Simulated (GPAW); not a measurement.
# Single-point calculation, with input and output: Sc₂AlN₃

System: Sc₂AlN₃ (I4/mmm, 6 atoms in the cell).
Method: GLLB-SC model potential, plane waves, PAW (GPAW 26.7.0).

The structure was built on a prototype by a generator; it need not be a known phase. The run did not end well. The geometry comes from this level: r2SCAN.

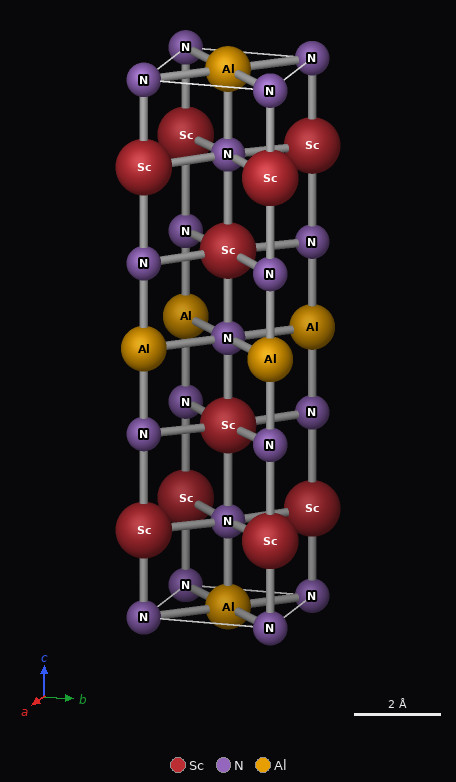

Figure 1. The input geometry (ball-and-stick view of the cell 2 times as large as that of the calculation, set on its symmetry axes, seen slightly off an axis). An atom can appear more than once, as a periodic image. Near neighbours in the periodic cell (some may lie outside the picture): Sc has 6 N at 2.11 to 2.32 Å; N has 1 Al at 2.06 Å and 5 Sc at 2.20 to 2.32 Å; N has 4 Al at 2.20 Å and 2 Sc at 2.11 Å; Al has 6 N at 2.06 to 2.20 Å.

**The input**
```python
import json
from ase import Atoms
from gpaw import GPAW, PW, FermiDirac

atoms = Atoms(['Sc', 'N', 'Sc', 'N', 'Al', 'N'],
              cell=[[-1.55625437, 1.55625437, 6.4955524], [1.55625437, -1.55625437, 6.4955524], [1.55625437, 1.55625437, -6.4955524]],
              scaled_positions=[[0.837628471, 0.837628471, 0.0], [0.658814402, 0.658814402, 0.0], [0.162371529, 0.162371529, 0.0], [0.0, 0.0, 0.0], [0.5, 0.5, 0.0], [0.341185598, 0.341185598, 0.0]],
              pbc=True)
calc = GPAW(mode=PW(400), xc='GLLBSC', kpts={'size': (8, 8, 8), 'gamma': True},
            occupations=FermiDirac(0.02), maxiter=100, legacy_gpaw=True, txt='gpaw.txt')
atoms.calc = calc
res = {'energy': atoms.get_potential_energy(force_consistent=True)}
res['electrons'] = calc.get_number_of_electrons()
res['k'] = calc.get_ibz_k_points().tolist()
res['levels'] = [calc.get_eigenvalues(kpt=i).tolist() for i in range(len(res['k']))]
points = [[0.0, 0.0, 0.0], [0.0, 0.0, 0.5], [0.25, 0.25, 0.25], [0.0, 0.5, 0.0], [0.5, 0.5, -0.5], [0.264351, 0.735649, -0.264351], [-0.264351, 0.264351, 0.264351], [-0.028701, 0.028701, 0.5], [0.5, 0.5, -0.028701]]
bands = calc.fixed_density(kpts=points, symmetry='off', nbands=round(res['electrons']) // 2 + 6, convergence={'bands': -2}, txt='bands.txt')
res['points'] = [bands.get_eigenvalues(kpt=i).tolist() for i in range(len(points))]
homo, lumo = bands.get_homo_lumo()
potential = calc.hamiltonian.xc.response.calculate_discontinuity_potential(homo, lumo)
res['discontinuity'] = bands.hamiltonian.xc.response.calculate_discontinuity(potential)
json.dump(res, open('results.json', 'w'))
print('free energy (eV):', round(res['energy'], 5))
```

Hardware: 1 thread of Arm Neoverse V1, 24 GiB of memory available, shared host.

Command:
```bash
python run.py
```

**What the program printed**
```
___ ___ ___ _ _ _
 |   |   |_  | | | |
 | | | | | . | | | |
 |__ |  _|___|_____|  26.7.0
 |___|_|

OpenMP: False

Versions:

Paths:

Git-hashes:

OMP_NUM_THREADS: 1

Input parameters:
  kpts: {gamma: True,
         size: (8, 8, 8)}
  maxiter: 100
  mode: {ecut: 400.0,
         name: pw}
  occupations: {fixmagmom: False,
                name: fermi-dirac,
                width: 0.02}
  xc: GLLBSC

System changes: positions, numbers, cell, pbc, initial_charges, initial_magmoms

Initialize ...

species:
  Sc:
    name:    Scandium
    id:
    Z:       21.0
    valence: 11
    core:    10
    charge:  0.0  # [|e|]
    compensation charges:
      type: gauss
      rc: 0.39  # [Å]
      lmax: 2
    cutoffs:
      filter: 2.14  # [Å]
      core: 1.08  # [Å]
    projectors
    | kind |    occ | energy [eV] | rcut [Å] |
    |------|--------|-------------|----------|
    |   3s |  2.000 |     -54.858 |    1.228 |
    |   4s |  2.000 |      -4.255 |    1.228 |
    |   3p |  6.000 |     -33.283 |    1.281 |
    |   4p |  0.000 |      -1.404 |    1.281 |
    |   3d |  1.000 |      -2.628 |    1.196 |
    |    d |        |      24.584 |    1.196 |

    Using partial waves for Sc as LCAO basis

  N:
    name:    Nitrogen
    id:
    Z:       7.0
    valence: 5
    core:    2
    charge:  0.0  # [|e|]
    compensation charges:
      type: gauss
      rc: 0.18  # [Å]
      lmax: 2
    cutoffs:
      filter: 1.11  # [Å]
      core: 0.96  # [Å]
    projectors
    | kind |    occ | energy [eV] | rcut [Å] |
    |------|--------|-------------|----------|
    |   2s |  2.000 |     -22.351 |    0.603 |
    |   2p |  3.000 |     -10.227 |    0.529 |
    |    s |        |       4.860 |    0.603 |
    |    p |        |      16.985 |    0.529 |
    |    d |        |       0.000 |    0.577 |

    Using partial waves for N as LCAO basis

  Al:
    name:    Aluminium
    id:
    Z:       13.0
    valence: 3
    core:    10
    charge:  0.0  # [|e|]
    compensation charges:
      type: gauss
      rc: 0.34  # [Å]
      lmax: 2
    cutoffs:
      filter: 1.91  # [Å]
      core: 2.36  # [Å]
    projectors
    | kind |    occ | energy [eV] | rcut [Å] |
    |------|--------|-------------|----------|
    |   3s |  2.000 |      -7.950 |    1.085 |
    |   3p |  1.000 |      -3.225 |    1.085 |
    |    s |        |      19.261 |    1.085 |
    |    p |        |      23.986 |    1.085 |
    |    d |        |       0.000 |    1.085 |

    Using partial waves for Al as LCAO basis

Reference energy: -52544.305901  # eV

Spin-paired calculation

Convergence criteria:
 Maximum [total energy] change in last 3 cyles: 0.0005 eV / valence electron
 Maximum integral of absolute [dens]ity change: 0.0001 electrons / valence electron
 Maximum integral of absolute [eigenst]ate change: 4e-08 eV^2 / valence electron
 Maximum number of scf [iter]ations: 100
 (Square brackets indicate name in SCF output, whereas a 'c' in
 the SCF output indicates the quantity has converged.)

Symmetries present (total): 16

  ( 1  1  1)  ( 1  1  1)  ( 1  0  0)  ( 1  0  0)  ( 0  1  0)  ( 0  1  0)
  ( 0  0 -1)  ( 0  0 -1)  ( 0  1  0)  ( 0  1  0)  ( 1  0  0)  ( 1  0  0)
  ( 0 -1  0)  (-1  0  0)  ( 0  0  1)  (-1 -1 -1)  ( 0  0  1)  (-1 -1 -1)

  ( 0  0  1)  ( 0  0  1)  ( 0  0 -1)  ( 0  0 -1)  ( 0 -1  0)  ( 0 -1  0)
  (-1 -1 -1)  (-1 -1 -1)  ( 1  1  1)  ( 1  1  1)  (-1  0  0)  (-1  0  0)
  ( 1  0  0)  ( 0  1  0)  ( 0 -1  0)  (-1  0  0)  ( 1  1  1)  ( 0  0 -1)

  (-1  0  0)  (-1  0  0)  (-1 -1 -1)  (-1 -1 -1)
  ( 0 -1  0)  ( 0 -1  0)  ( 0  0  1)  ( 0  0  1)
  ( 1  1  1)  ( 0  0 -1)  ( 1  0  0)  ( 0  1  0)

512 k-points: 8 x 8 x 8 Monkhorst-Pack grid + [1/16,1/16,1/16]
59 k-points in the irreducible part of the Brillouin zone
       k-points in crystal coordinates                weights
   0:     0.00000000    0.00000000    0.00000000          1/512
   1:     0.12500000   -0.12500000    0.00000000          4/512
   2:     0.12500000   -0.12500000    0.12500000          4/512
   3:     0.12500000    0.00000000    0.00000000          8/512
   4:     0.12500000    0.12500000   -0.12500000          2/512
   5:     0.25000000   -0.25000000    0.00000000          4/512
   6:     0.25000000   -0.25000000    0.12500000          8/512
   7:     0.25000000   -0.25000000    0.25000000          4/512
   8:     0.25000000   -0.12500000    0.00000000         16/512
   9:     0.25000000   -0.12500000    0.12500000          8/512
          ...
  58:     0.50000000    0.50000000    0.50000000          1/512

Wave functions: Plane wave expansion
  Cutoff energy: 400.000 eV
  Number of coefficients (min, max): 1122, 1160
  Pulay-stress correction: 0.000000 eV/Ang^3 (de/decut=0.000000)
  Using FFTW library
  ScaLapack parameters: grid=1x1, blocksize=None
  Wavefunction extrapolation:
    Improved wavefunction reuse through dual PAW basis

Occupation numbers: Fermi-Dirac:
  width: 0.0200  # eV

Eigensolver
   Davidson(niter=2)

Densities:
  Coarse grid: 32*32*32 grid
  Fine grid: 64*64*64 grid
  Total Charge: 0.000000

Density mixing:
  Method: separate
  Backend: msr1
  Linear mixing parameter: 0.05
  old densities: 10
  Width of damping distribution: 1.1
  Damping of long wavelength oscillations: 20

Hamiltonian:
  XC and Coulomb potentials evaluated on a 64*64*64 grid
  Using the GLLBSC Exchange-Correlation functional
  External potential:
    NoExternalPotential

XC parameters: GLLBSC functional being used consists of
  -----------------------------------------------------------------------
  | Weight | Module     | Description                                   |
  -----------------------------------------------------------------------
  |  1.000 | SCREENING  | GGA_X_PBE_SOL with 2 nearest neighbor stencil |
  |  1.000 | RESPONSE   | eps=0.0500 eV                                 |
  |  1.000 | XC         | GGA_C_PBE_SOL with 2 nearest neighbor stencil |
  -----------------------------------------------------------------------

Memory estimate:
  Process memory now: 121.61 MiB
  Calculator: 64.94 MiB
    Density: 13.33 MiB
      Arrays: 6.50 MiB
      Localized functions: 1.83 MiB
      Mixer: 5.00 MiB
    Hamiltonian: 4.30 MiB
      Arrays: 4.25 MiB
      XC: 0.00 MiB
      Poisson: 0.00 MiB
      vbar: 0.05 MiB
    Wavefunctions: 47.31 MiB
      Arrays psit_nG: 29.24 MiB
      Eigensolver: 0.70 MiB
      Projections: 2.22 MiB
      Projectors: 12.85 MiB
      PW-descriptor: 2.29 MiB

Total number of cores used: 1

Number of atoms: 6
Number of atomic orbitals: 42
Number of bands in calculation: 28
Number of valence electrons: 40
Bands to converge: occupied

... initialized

Initializing position-dependent things.

Density initialized from atomic densities
Creating initial wave functions:
  28 bands from LCAO basis set

       Sc

       N

       Al

       N

       Sc

       N

Atomic positions and initial magnetic moments

Positions:
   0 Sc    -0.000000    0.000000   10.881719    ( 0.0000,  0.0000,  0.0000)
   1 N     -0.000000    0.000000    8.558727    ( 0.0000,  0.0000,  0.0000)
   2 Sc    -0.000000    0.000000    2.109386    ( 0.0000,  0.0000,  0.0000)
   3 N      0.000000    0.000000    0.000000    ( 0.0000,  0.0000,  0.0000)
   4 Al     0.000000    0.000000    6.495552    ( 0.0000,  0.0000,  0.0000)
   5 N      0.000000   -0.000000    4.432378    ( 0.0000,  0.0000,  0.0000)

Unit cell:
           periodic     x           y           z      points  spacing
  1. axis:    yes   -1.556254    1.556254    6.495552    32     0.0946
  2. axis:    yes    1.556254   -1.556254    6.495552    32     0.0946
  3. axis:    yes    1.556254    1.556254   -6.495552    32     0.0688

  Lengths:   6.858284   6.858284   6.858284
  Angles:  153.768856 153.768856  37.435655

Effective grid spacing dv^(1/3) = 0.1243

iter:   1   -59.411723
iter:   2   -56.914893   -0.35  -0.78
iter:   3   -43.388210   +0.68  -0.81
iter:   4   -44.091577   +0.18  -1.43
iter:   5   -45.387874   -0.50  -1.52
iter:   6   -43.797940   -0.85  -1.41
iter:   7   -43.301757   -0.51  -1.87
iter:   8   -43.565610   -1.26  -1.97
iter:   9   -43.569798   -1.92  -2.26
iter:  10   -43.626645   -2.20  -2.50
iter:  11   -43.643634   -2.90  -2.80
iter:  12   -43.623535   -3.40  -2.78
iter:  13   -43.623318   -3.79  -3.27
iter:  14   -43.620286c  -4.14  -3.66
iter:  15   -43.618447c  -4.39  -4.22c
iter:  16   -43.620833c  -4.97  -4.13c
iter:  17   -43.621459c  -5.43  -4.69c
iter:  18   -43.620750c  -5.62  -5.10c
iter:  19   -43.621309c  -5.81  -5.02c
iter:  20   -43.621580c  -6.23  -5.04c
iter:  21   -43.621537c  -6.52  -5.49c
iter:  22   -43.621469c  -6.33  -5.52c
iter:  23   -43.621448c  -7.39  -6.32c
iter:  24   -43.621466c  -7.59c -6.16c

Converged after 24 iterations.

Dipole moment: (-0.000000, -0.000000, -0.000000) |e|*Ang

Energy contributions relative to reference atoms: (reference = -52544.305901)

Kinetic:        +28.642022
Potential:      -19.699783
External:        +0.000000
XC:             -52.309695
Entropy (-ST):   -0.000000
Local:           -0.254010
SIC:             +0.000000
--------------------------
Free energy:    -43.621466
Extrapolated:   -43.621466

GLLBSC response reference energy: 7.57643 eV (from HOMO)

Showing only first 2 kpts
 Kpt  Band  Eigenvalues  Occupancy
  0    18      7.57608    2.00000
  0    19      7.57642    2.00000
  0    20      8.84771    0.00000
  0    21      9.82147    0.00000

  1    18      7.09017    2.00000
  1    19      7.19553    2.00000
  1    20     10.25991    0.00000
  1    21     11.03362    0.00000

Fermi level: 8.20705

Gap: 1.134 eV
Transition (v -> c):
  (s=0, k=0, n=19, [0.00, 0.00, 0.00]) -> (s=0, k=58, n=20, [0.50, 0.50, 0.50])
Direct/indirect transitions are different
Direct gap: 1.271 eV
Transition at: (s=0, k=0, n=19, [0.00, 0.00, 0.00])
```

**What the run reported**

| quantity | value |
| --- | --- |
| outcome | stopped at the time limit |
| space group (tolerance 0.01 Å) | I4/mmm (139) |
| wall time | 4 min |
| peak memory | 0.33 GiB |

**What went wrong**

The run was cut off by its time limit, so the output is incomplete.
